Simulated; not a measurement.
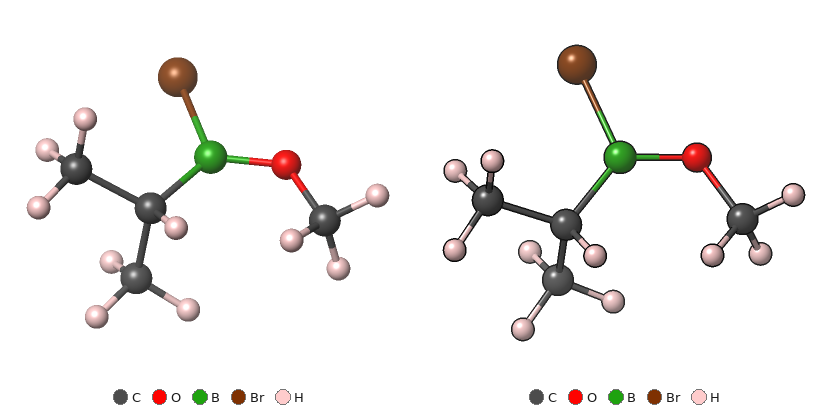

Two views of one molecule.

Computed geometry: PBE0-D4/def2-TZVP optimisation. No frequency run is at hand to confirm it as a minimum.

Identify the structure.

The molecule is C₄H₁₀BBrO. SMILES: `COB(Br)C(C)C`. It has no ring. The point group is C1. Coordination: 4 C tetrahedral; 1 O bent; 1 B trigonal planar.

Time and hardware: the PBE0-D4/def2-TZVP relaxation behind this took 1.8 min of wall time on one NVIDIA H100 GPU, with 2 threads (processor not recorded). Shared GPU; development build.
